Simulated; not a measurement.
# Scatterers in a linear Hf chain

Which defect blocks the current most, and in which spin?

Main program and level: unnamed code; DFT PBE, plane waves, PAW; relaxation of a chain's period, in the first sound run; inputs show where later runs differ.

### 1. The structure

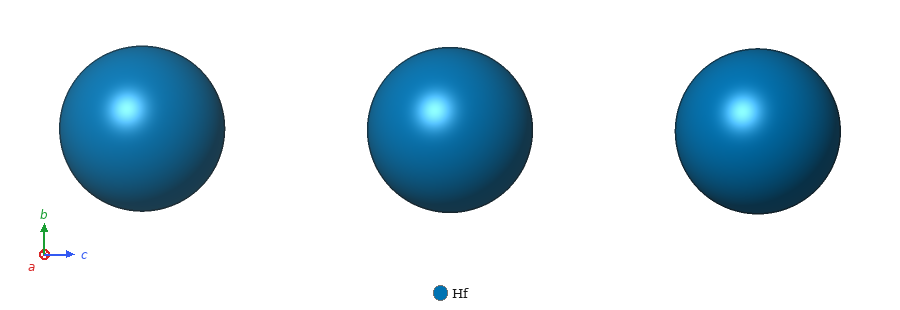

The starting structure, seen from the side, with the c axis across the page (hafnium blue). 1×1×2 cells are drawn. Some periodic images of atoms are drawn too.

The cell holds 1 atom: 1 Hf. Cell: a = 7.500 Å, b = 7.500 Å, c = 3.255 Å, α = 90.0°, β = 90.0°, γ = 90.0°. Vacuum lies along a and b. The structure's axis is c.

### 2. Relaxing the period

Band widths follow the bond lengths, so the chain is relaxed first. The atoms and the third cell vector are free; the box across stays fixed as vacuum. Moments are seeded so that a magnetic state can form if it lies lower. A Fermi-Dirac smearing is set since the result may be a metal. The pressure printed is a third of the stress's trace over the whole box, vacuum included; only the stress along the axis is relaxed.

input.yaml reads:

```yaml
crystal:
  lattice:
    - [7.5, 0.0, 0.0]
    - [0.0, 7.5, 0.0]
    - [0.0, 0.0, 3.255]
  atoms:
    - { symbol: Hf, position: [0.5, 0.5, 0.0], spin: 1.0 }
magnetization:
  spin_polarized: true
kpoints:
  mp_grid: { grid: [1, 1, 25] }
scf:
  occupations: { method: fermi_dirac, width: 0.05 }
hamiltonian:
  xc: pbe
relax:
  cell: { fix: [a, b, alpha, beta, gamma] }
  max_steps: 60
```

On the command line:

```sh
> dft run input.yaml --threads 4 --pin off --max-ram 8192MiB --backend cpu --events-out ev --progress --plain --runs-dir out
```

Numbers of over 12 decimals in the logs are rounded to 6 here.

Log:

```text
Engine: dft, aarch64-unknown-linux-gnu
Pseudopotentials: kind: paw
Pseudopotential: Hf, paw, valence charge 26, recommended cutoff 420 eV (normal), Hf.paw
Functional definition: PBE
  parameter kappa = 0.804
  parameter beta = 0.066725
  exchange = pbe_x(kappa = kappa, mu = beta*pi^2/3)
  correlation = pbe_c(beta = beta)
Crystal: 1 atoms, lattice volume = 183.094 Å³
Basis set: ecut = 420 eV, 3587 PW (Γ), exchange–correlation on 108×108×48 points (8 copies of the dense FFT grid, shifted against one another)
Bands: 18, of which v1, the nominal top of the filled ones, is band 13 counted from 1 (12 counted from 0)
Symmetry: 16 space group operations
Space group: P4/mmm (ITA 123), of the structure as read, at distance tolerance 5.7e-5 Å
Magnetic group: BNS 123.339 (UNI 999), of the structure as read, at distance tolerance 5.7e-5 Å
k-points: 13 of 25
Non-local potential: Hf, projectors of the file, l = 0: 3, l = 1: 2, l = 2: 2, l = 3: 3
PAW form: soft (Blöchl's): semilocal exchange-correlation on the pseudo side does not see the compensation charge
PAW one-centre angular grid: Hf, 590 points (default); XC on 64 Gauss nodes
Initial density: superposition of atomic densities (neutral atoms: chi_scale 0, normalization atom)
Starting moments: Σ|m| = 1 μB on 1 of 1 site
Initial wavefunctions: pseudopotential atomic-orbital guess
Functional: x = pbe(κ = 0.804, μ = 0.219515), c = pbe(β = 0.066725)
SCF iter   1: F=—  HF=-15716.484122 eV  |F-HF|=—  |Δ(HF+E_count)|=         —  Δρ=1.04e-2 (↑1.04e-2 ↓7.28e-3)  dr2=9.14e-1  dr2_m=1.10e-2  M=1.057 μB ∫|m|=1.057 μB  β_m=0.30  ethr=3.10e-3  ⟨swp⟩=4.8  Hψ=1968  notcnv=0
Mixer restart at iter 1: flushing history
preconditioner: auto → LDOS  [metal: Δε(μ)=0.048 eV  Ē_g=11.971 eV  σ=0.050 eV  W_gap=0.23  n_scr=22 (ndim 8)  ℏωp=11.6 eV  f_vac=0.642  D(μ)=4.92/eV (n_scr^D=30)]
spin=Collinear: LDOS preconditioning applied to the charge; magnetization (m = ρ↑ − ρ↓) channel mixes plain (no charge-response kernel on spin).
SCF iter   2: F=—  HF=-15716.428983 eV  |F-HF|=—  |Δ(HF+E_count)|=   5.51e-2  Δρ=6.89e-3 (↑6.89e-3 ↓5.04e-3)  dr2=4.48e-1  dr2_m=5.14e-3  M=1.089 μB ∫|m|=1.089 μB  β_m=0.59  ethr=3.10e-3  ⟨swp⟩=1.7  Hψ=704  notcnv=0
SCF iter   3: F=—  HF=-15716.358791 eV  |F-HF|=—  |Δ(HF+E_count)|=   7.02e-2  Δρ=2.49e-3 (↑2.45e-3 ↓2.49e-3)  dr2=3.00e-2  dr2_m=1.15e-3  M=1.181 μB ∫|m|=1.181 μB  β_m=0.80  ethr=1.72e-3  ⟨swp⟩=2.1  Hψ=668  notcnv=0
SCF iter   4: F=—  HF=-15716.436070 eV  |F-HF|=—  |Δ(HF+E_count)|=         —  Δρ=2.30e-3 (↑2.30e-3 ↓1.67e-3)  dr2=6.91e-3  dr2_m=4.93e-3  M=1.435 μB ∫|m|=1.435 μB  β_m=0.80  ethr=1.16e-4  ⟨swp⟩=2.3  Hψ=902  notcnv=0
Mixer restart at iter 4: flushing history
SCF iter   5: F=—  HF=-15716.446888 eV  |F-HF|=—  |Δ(HF+E_count)|=   1.08e-2  Δρ=2.01e-3 (↑2.01e-3 ↓1.76e-3)  dr2=3.68e-3  dr2_m=4.50e-3  M=1.612 μB ∫|m|=1.612 μB  β_m=0.80  ethr=2.66e-5  ⟨swp⟩=2.1  Hψ=939  notcnv=0
SCF iter   6: F=—  HF=-15716.454943 eV  |F-HF|=—  |Δ(HF+E_count)|=   8.05e-3  Δρ=2.45e-3 (↑2.45e-3 ↓2.30e-3)  dr2=4.66e-3  dr2_m=8.11e-3  M=1.819 μB ∫|m|=1.819 μB  β_m=0.45  ethr=1.42e-5  ⟨swp⟩=2.5  Hψ=948  notcnv=0
SCF iter   7: F=-15716.481150 eV  HF=-15716.475742 eV  |F-HF|=5.41e-3  |Δ(HF+E_count)|=   2.08e-2  Δρ=3.19e-3 (↑3.05e-3 ↓3.19e-3)  dr2=6.70e-3  dr2_m=1.47e-2  M=2.187 μB ∫|m|=2.187 μB  β_m=0.27  ethr=1.42e-5  ⟨swp⟩=2.0  Hψ=920  notcnv=0
SCF iter   8: F=-15716.496361 eV  HF=-15716.490664 eV  |F-HF|=5.70e-3  |Δ(HF+E_count)|=   1.49e-2  Δρ=2.37e-3 (↑2.37e-3 ↓2.35e-3)  dr2=4.43e-3  dr2_m=8.41e-3  M=2.376 μB ∫|m|=2.376 μB  β_m=0.87  ethr=1.42e-5  ⟨swp⟩=2.0  Hψ=879  notcnv=0
SCF iter   9: F=-15716.502762 eV  HF=-15716.501716 eV  |F-HF|=1.05e-3  |Δ(HF+E_count)|=   1.11e-2  Δρ=9.97e-4 (↑8.31e-4 ↓9.97e-4)  dr2=5.28e-4  dr2_m=1.28e-3  M=2.463 μB ∫|m|=2.463 μB  β_m=0.93  ethr=1.42e-5  ⟨swp⟩=2.0  Hψ=921  notcnv=0
SCF iter  10: F=-15716.503164 eV  HF=-15716.502975 eV  |F-HF|=1.89e-4  |Δ(HF+E_count)|=   1.26e-3  Δρ=7.13e-4 (↑5.73e-4 ↓7.13e-4)  dr2=2.75e-4  dr2_m=6.29e-4  M=2.471 μB ∫|m|=2.471 μB  β_m=0.96  ethr=2.03e-6  ⟨swp⟩=2.6  Hψ=791  notcnv=0
SCF iter  11: F=-15716.503343 eV  HF=-15716.503323 eV  |F-HF|=2.02e-5  |Δ(HF+E_count)|=   3.48e-4  Δρ=1.99e-4 (↑1.21e-4 ↓1.99e-4)  dr2=1.76e-5  dr2_m=4.01e-5  M=2.475 μB ∫|m|=2.475 μB  β_m=0.98  ethr=1.06e-6  ⟨swp⟩=2.0  Hψ=784  notcnv=0
SCF iter  12: F=-15716.503366 eV  HF=-15716.503365 eV  |F-HF|=1.12e-6  |Δ(HF+E_count)|=   4.14e-5  Δρ=2.56e-5 (↑2.28e-5 ↓2.56e-5)  dr2=1.11e-6  dr2_m=6.80e-7  M=2.476 μB ∫|m|=2.476 μB  β_m=0.99  ethr=6.78e-8  ⟨swp⟩=2.4  Hψ=846  notcnv=0
SCF iter  13: F=-15716.503367 eV  HF=-15716.503367 eV  |F-HF|=3.91e-7  |Δ(HF+E_count)|=   1.90e-6  Δρ=1.97e-5 (↑1.97e-5 ↓1.17e-5)  dr2=4.41e-7  dr2_m=3.06e-7  M=2.476 μB ∫|m|=2.476 μB  β_m=1.00  ethr=4.26e-9  ⟨swp⟩=2.1  Hψ=818  notcnv=0
SCF iter  14: F=-15716.503367 eV  HF=-15716.503367 eV  |F-HF|=2.47e-7  |Δ(HF+E_count)|=   3.23e-7  Δρ=1.74e-5 (↑1.74e-5 ↓1.24e-5)  dr2=3.12e-7  dr2_m=3.10e-7  M=2.476 μB ∫|m|=2.476 μB  β_m=0.96  ethr=1.69e-9  ⟨swp⟩=2.6  Hψ=845  notcnv=0
SCF iter  15: F=-15716.503367 eV  HF=-15716.503367 eV  |F-HF|=1.60e-7  |Δ(HF+E_count)|=   2.50e-7  Δρ=1.32e-5 (↑1.32e-5 ↓1.15e-5)  dr2=1.57e-7  dr2_m=2.15e-7  M=2.476 μB ∫|m|=2.476 μB  β_m=0.97  ethr=1.20e-9  ⟨swp⟩=2.5  Hψ=836  notcnv=0
SCF iter  16: F=-15716.503367 eV  HF=-15716.503367 eV  |F-HF|=1.18e-8  |Δ(HF+E_count)|=   2.54e-7  Δρ=2.12e-6 (↑2.12e-6 ↓1.30e-6)  dr2=6.22e-9  dr2_m=2.43e-9  M=2.475 μB ∫|m|=2.475 μB  β_m=0.85  ethr=6.05e-10  ⟨swp⟩=2.0  Hψ=828  notcnv=0
SCF iter  17: F=-15716.503367 eV  HF=-15716.503367 eV  |F-HF|=8.28e-10  |Δ(HF+E_count)|=   3.31e-9  Δρ=6.29e-7 (↑6.29e-7 ↓4.16e-7)  dr2=1.03e-9  dr2_m=2.85e-10  M=2.475 μB ∫|m|=2.475 μB  ethr=2.39e-11  ⟨swp⟩=2.1  Hψ=1661  notcnv=0
at 2 of the mixer's solves, the last at iteration 7, it left a direction of its history that read negative out of its fit and stepped the other way along it
SCF 1 converged in 17 iterations: F = -15716.503367 eV  dr2 = 1.03e-9
  greatest PAW one-centre occupation: 0.999 electrons in one spin orbital (limit 2), on the Hf atom at site 0 (counted from 0), in its partial waves of l = 0
relax step   1: F+E_penalty+E_count = -15716.50336740 eV  Δ(F+E_penalty+E_count) = +0.000e0 eV  max|allowed force component| = 0.000e0 eV/Å  Δτ_max = 0.0000 Å  P = -1.205 GPa  Ω = 183.094 Å³  fix = [a, b, alpha, beta, gamma]  reactions: a -0.323, b -0.323 GPa  (17 SCF iters, dr2 threshold 1.00e-7 eV, accepted)
Crystal: 1 atoms, lattice volume = 174.232 Å³
[...]
WARN: the starting moments were not kept: the SCF closed with an absolute magnetisation of 2.3e-5 μB, where they sum to 1 μB in size (1 site). That is at most 0.1 of that sum. Measured as dr2_m measures the in/out step, that magnetisation stands 5.9e-11 eV from none, at or under the dr2_threshold of 1.0e-7 eV: it is no larger than a step whose dr2_m would equal this threshold. The system may hold no moment; this SCF  [...]
SCF 3 converged in 15 iterations: F = -15716.893998 eV  dr2 = 7.95e-11
relax step   3: F+E_penalty+E_count = -15716.89399760 eV  Δ(F+E_penalty+E_count) = -2.482e-1 eV  max|allowed force component| = 0.000e0 eV/Å  Δτ_max = 0.0000 Å  P = -1.539 GPa  Ω = 165.306 Å³  energy of the carried Pulay correction = +7.454e-4 eV  fix = [a, b, alpha, beta, gamma]  reactions: a -0.341, b -0.341 GPa  (15 SCF iters, dr2 threshold 1.00e-7 eV, accepted)
[...]
relax step   4: F+E_penalty+E_count = -15717.09061968 eV  Δ(F+E_penalty+E_count) = -1.966e-1 eV  max|allowed force component| = 0.000e0 eV/Å  Δτ_max = 0.0000 Å  P = -1.163 GPa  Ω = 156.380 Å³  energy of the carried Pulay correction = +1.140e-3 eV  fix = [a, b, alpha, beta, gamma]  reactions: a -0.345, b -0.345 GPa  (12 SCF iters, dr2 threshold 1.00e-7 eV, accepted)
[...]
relax step   5: F+E_penalty+E_count = -15717.17644064 eV  Δ(F+E_penalty+E_count) = -8.582e-2 eV  max|allowed force component| = 0.000e0 eV/Å  Δτ_max = 0.0000 Å  P = -0.371 GPa  Ω = 147.454 Å³  energy of the carried Pulay correction = +1.550e-3 eV  fix = [a, b, alpha, beta, gamma]  reactions: a -0.374, b -0.374 GPa  (22 SCF iters, dr2 threshold 1.00e-7 eV, accepted)
[...]
relax step   6: F+E_penalty+E_count = -15717.17786700 eV  Δ(F+E_penalty+E_count) = -1.426e-3 eV  max|allowed force component| = 0.000e0 eV/Å  Δτ_max = 0.0000 Å  P = -0.235 GPa  Ω = 146.112 Å³  energy of the carried Pulay correction = +1.613e-3 eV  fix = [a, b, alpha, beta, gamma]  reactions: a -0.377, b -0.377 GPa  (11 SCF iters, dr2 threshold 1.00e-7 eV, accepted)
[...]
relax step   7: F+E_penalty+E_count = -15717.17788346 eV  Δ(F+E_penalty+E_count) = -1.646e-5 eV  max|allowed force component| = 0.000e0 eV/Å  Δτ_max = 0.0000 Å  P = -0.251 GPa  Ω = 146.264 Å³  energy of the carried Pulay correction = +1.606e-3 eV  fix = [a, b, alpha, beta, gamma]  reactions: a -0.377, b -0.377 GPa  (8 SCF iters, dr2 threshold 6.29e-9 eV, accepted)
Basis set: ecut = 420 eV, 2873 PW (Γ), exchange–correlation on 108×108×36 points (8 copies of the dense FFT grid, shifted against one another)
Initial wavefunctions: pseudopotential atomic-orbital guess (no wavefunctions were taken with the density)
iter 1 solved again at ethr=3.72e-8 eV; its pass at ethr=3.10e-3 eV (dr2=9.68e-6 eV) is discarded
SCF iter   1: F=—  HF=-15717.177025 eV  |F-HF|=—  |Δ(HF+E_count)|=         —  Δρ=3.51e-5 (↑3.37e-5 ↓3.51e-5)  dr2=1.05e-6  dr2_m=3.31e-9  M=0.168 μB ∫|m|=0.168 μB  β_m=0.65  ethr=3.72e-8  ⟨swp⟩=4.0  Hψ=3614  notcnv=0
preconditioner: auto → LDOS  [metal: Δε(μ)=0.075 eV  Ē_g=12.050 eV  σ=0.050 eV  W_gap=0.36  n_scr=20 (ndim 8)  ℏωp=13.0 eV  f_vac=0.661  D(μ)=2.59/eV (n_scr^D=12)]
spin=Collinear: LDOS preconditioning applied to the charge; magnetization (m = ρ↑ − ρ↓) channel mixes plain (no charge-response kernel on spin).
SCF iter   2: F=—  HF=-15717.177029 eV  |F-HF|=—  |Δ(HF+E_count)|=   3.45e-6  Δρ=1.99e-5 (↑1.99e-5 ↓1.96e-5)  dr2=1.29e-6  dr2_m=2.50e-9  M=0.168 μB ∫|m|=0.168 μB  β_m=0.38  ethr=4.03e-9  ⟨swp⟩=2.8  Hψ=831  notcnv=0
SCF iter   3: F=—  HF=-15717.177027 eV  |F-HF|=—  |Δ(HF+E_count)|=   1.28e-6  Δρ=1.23e-5 (↑1.20e-5 ↓1.23e-5)  dr2=1.74e-7  dr2_m=1.53e-9  M=0.168 μB ∫|m|=0.168 μB  β_m=0.53  ethr=4.03e-9  ⟨swp⟩=2.1  Hψ=811  notcnv=0
SCF iter   4: F=—  HF=-15717.177028 eV  |F-HF|=—  |Δ(HF+E_count)|=   3.26e-7  Δρ=2.30e-6 (↑2.30e-6 ↓1.96e-6)  dr2=5.37e-9  dr2_m=8.34e-10  M=0.168 μB ∫|m|=0.168 μB  β_m=0.77  ethr=6.69e-10  ⟨swp⟩=2.1  Hψ=781  notcnv=0
SCF iter   5: F=—  HF=-15717.177028 eV  |F-HF|=—  |Δ(HF+E_count)|=   1.65e-8  Δρ=5.92e-7 (↑5.92e-7 ↓4.18e-7)  dr2=4.86e-10  dr2_m=2.62e-10  M=0.168 μB ∫|m|=0.168 μB  β_m=0.88  ethr=2.07e-11  ⟨swp⟩=2.0  Hψ=787  notcnv=0
SCF iter   6: F=—  HF=-15717.177028 eV  |F-HF|=—  |Δ(HF+E_count)|=  9.24e-10  Δρ=3.10e-7 (↑3.10e-7 ↓2.92e-7)  dr2=1.06e-10  dr2_m=1.07e-10  M=0.168 μB ∫|m|=0.168 μB  β_m=0.94  ethr=1.87e-12  ⟨swp⟩=2.1  Hψ=818  notcnv=0
SCF iter   7: F=—  HF=-15717.177028 eV  |F-HF|=—  |Δ(HF+E_count)|=  4.98e-10  Δρ=1.51e-7 (↑1.51e-7 ↓1.05e-7)  dr2=2.94e-11  dr2_m=1.57e-11  M=0.168 μB ∫|m|=0.169 μB  β_m=0.93  ethr=1.00e-12  ⟨swp⟩=2.2  Hψ=812  notcnv=0
SCF iter   8: F=-15717.177028 eV  HF=-15717.177028 eV  |F-HF|=0.00e0  |Δ(HF+E_count)|=  6.91e-11  Δρ=3.90e-8 (↑3.90e-8 ↓2.44e-8)  dr2=6.15e-12  dr2_m=6.44e-13  M=0.168 μB ∫|m|=0.169 μB  ethr=1.00e-12  ⟨swp⟩=4.3  Hψ=2344  notcnv=0
SCF 8 converged in 8 iterations: F = -15717.177028 eV  dr2 = 6.15e-12
relax step   8: F+E_penalty+E_count = -15717.17702782 eV  Δ(F+E_penalty+E_count) = +8.556e-4 eV  max|allowed force component| = 0.000e0 eV/Å  Δτ_max = 0.0000 Å  P = -0.255 GPa  Ω = 146.264 Å³  fix = [a, b, alpha, beta, gamma]  reactions: a -0.380, b -0.380 GPa  stress off target by 4.91e-3 GPa on what of the cell is left free  SCF on the basis re-selected at this cell (its energy is not comparable with the rows above)  (8 SCF iters)
basis re-selected at this cell: Δ(F+E_penalty+E_count) = +8.556e-4 eV, ΔP = -0.003 GPa vs the last step (what re-selecting the basis moved, of the pressure what is left beyond the Pulay correction that the steps carried, after the strain that the cell walked since its last selection, with what the two solves' SCF thresholds leave and, on support functions, any second-order correction that the steps lacked; it is no measure of the basis error at this ecutwfc). The dense FFT grid was sized anew with the basis: this SCF ran on 54×54×18 points, the steps before it on 54×54×24, so part of this shift can come from that change (see relax.cell in the input reference). [rest of the remark cut]
SCF converged after 8 iterations
Magnetization: 0.1685 μB (13.0842 up, 12.9158 down)
Absolute magnetization: 0.1694 μB (∫|ρ↑−ρ↓|, with the PAW one-centre terms)
Spin contamination: 0.0007 ħ² per cell (⟨S²⟩ above its minimum at these occupations)
Per-site moments (μB) at R_I (Å): [(0.063028, 1.072600)]
Free energy (F): -15717.177028 eV
Harris-Foulkes:  -15717.177028 eV  (|F-HF|=0.00e0)
Internal energy: -15717.155001 eV  (E = F + TS)
E sigma→0 (E₀):  -15717.166015 eV
Entropy (-TS):   -0.022027 eV (-22.027 meV/atom)
Fermi energy:    0.372982 eV
--- Per-component energies (eV) ---
  E_band       = -484.090536
  E_kinetic    = 425.903339
  E_local      = -11772.778754  (includes V_loc(G=0)·N_el)
  E_nonlocal   = -1244.502470
  E_hartree    = 5474.325624
  E_xc         = -297.834906
  E_vxc        = -263.012714  (∫ρ·V_xc dr)
  E_paw        = -6927.759997  (= ΣΔE_a)
  E_vpaw       = 1421.649148  (= ΣTr[D̂ρ^β])
  E_aug_tail   = -0.000001  (compensation charges beyond the density's cutoff)
  E_ewald      = -1374.507836
  E_smearing   = -0.022027  (= −TS)
  E_closure    = 0.000000  (closes the sum)
  Σ components = -15717.177028   (vs F -15717.177028, Δ=0.00e0)
--- Forces (eV/Å), atoms counted from 1 ---
  atom   1  Hf     0.00000000     0.00000000     0.00000000
  max |Σ_I F_I| component: 0.00e0 eV/Å
--- Stress (GPa, compression-positive) ---
       -0.379568       0.000000       0.000000
        0.000000      -0.379568       0.000000
        0.000000       0.000000      -0.004912
  P = ⅓ Tr σ = -0.2547 GPa (-2.547 kbar)
--- Relaxed structure (7 steps of the walk, 7 accepted, 1 SCFs on fresh bases) ---
  F+E_penalty+E_count = -15717.17702782 eV   max|allowed force component| = 0.000e0 eV/Å   (the final SCF, on the basis selected at the relaxed cell)
  cell:  # Å, volume = 146.2636 Å³
    - [7.5, 0.0, 0.0]
    - [0.0, 7.5, 0.0]
    - [0.0, 0.0, 2.600243]
  atoms:
    - { symbol: Hf, position: [0.5, 0.5, 0.0] }
```

Elapsed: 20 s, on 4 threads of Arm Neoverse V1, shared host; peak memory 0.47 GiB; 73 s of CPU time.

The steps of the relaxation:

| step | energy less that of the first step (eV) | largest force component (eV/Å) | pressure (GPa) | volume (Å³) |
| --- | --- | --- | --- | --- |
| 1 | 0.0000 | 0.0000 | -1.20 | 183.09 |
| 2 | -0.1424 | 0.0000 | -0.91 | 174.23 |
| 3 | -0.3906 | 0.0000 | -1.54 | 165.31 |
| 4 | -0.5873 | 0.0000 | -1.16 | 156.38 |
| 5 | -0.6731 | 0.0000 | -0.37 | 147.45 |
| 6 | -0.6745 | 0.0000 | -0.23 | 146.11 |
| 7 | -0.6745 | 0.0000 | -0.25 | 146.26 |
| 8* | -0.6737 | 0.0000 | -0.25 | 146.26 |

Relaxation steps marked * repeat the geometry before them on a plane-wave basis chosen anew for their cell, so energy and pressure can jump there.

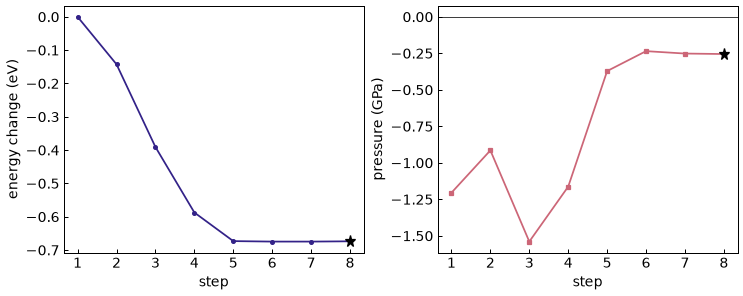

Energy and pressure along the relaxation. Stars mark steps on a basis chosen anew.

```
cell as run  before  after   change
      c (Å)   3.255  2.600  -20.1 %
```

The relaxed structure:

```
Hf
1.0
     7.50000    0.00000    0.00000
     0.00000    7.50000    0.00000
     0.00000    0.00000    2.60024
Hf
1
Cartesian
  3.7500 3.7500 0.0000
```

Numbers from this step:

```
energy at zero smearing    : -15717.1660 eV
total moment               : 0.1685 μB
absolute moment            : 0.1694 μB
cell length along the wire : 2.600 Å
```

The cell's length comes to 2.600 Å with an absolute moment of 0.17 μB a cell. That is -20 % against the start, more than a small adjustment.

The cell shrank by 20.1 % in its periodic edges.

[end of part 1 of 5]

[Logs are printed without paths, hosts, clocks, repeated set-up lines and the standing remarks that a program may print on its own settings, such as how far it seeks lower states.]

[Hosts, paths, dates, database ids (printed as entryN), source tags and the programs' standing remarks are cut or masked in the printed files.]
